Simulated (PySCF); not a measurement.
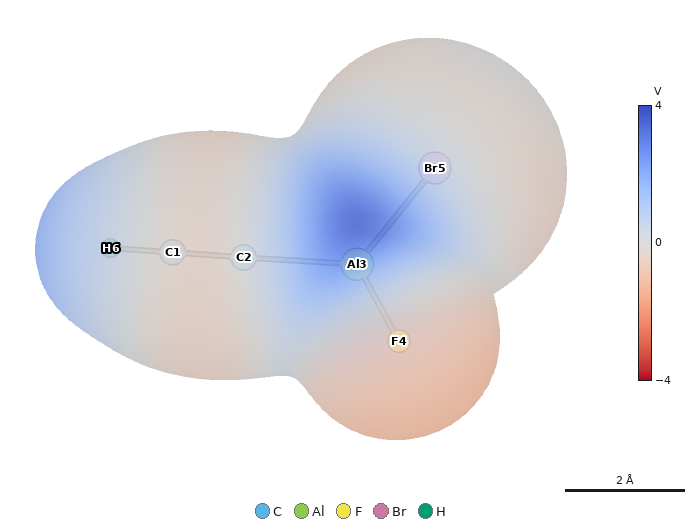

*C₂HAlBrF (SMILES C#[C][Al]([F])[Br]). The molecular electrostatic potential painted on the density surface at 0.001 e/bohr³, seen at a tilt; red is negative and blue positive.*

Geometry: GFN2-xTB.

Method: CAM-B3LYP/def2-SVPD, SCF density, gas phase in PySCF.

| atom | x (Å) | y (Å) | z (Å) |
| --- | --- | --- | --- |
| C | 1.9163 | -0.1385 | -0.1087 |
| C | 0.7185 | 0.0119 | -0.0536 |
| Al | -1.1920 | 0.2220 | 0.0371 |
| F | -1.8713 | 1.7031 | -0.1900 |
| Br | -2.5305 | -1.5338 | 0.4512 |
| H | 2.9622 | -0.2627 | -0.1576 |

Q: Describe the electrostatic potential map.

A: The most negative region (about −1.0 V) lies over F4, the most positive (about +3.2 V) over Al3. Br5 shows a σ-hole: about +0.2 V at the tip opposite its bond, against about −0.2 V on its flanks.

Q: What dipole moment does the calculation give?

A: Its dipole moment is 1.95 D.

The TDDFT CAM-B3LYP/def2-SVPD run behind this (6 atoms in its input) needed 29 s (wall time) on one thread of Arm Neoverse N1, with a peak memory of 0.55 GiB. The host was shared, so the time is rough.
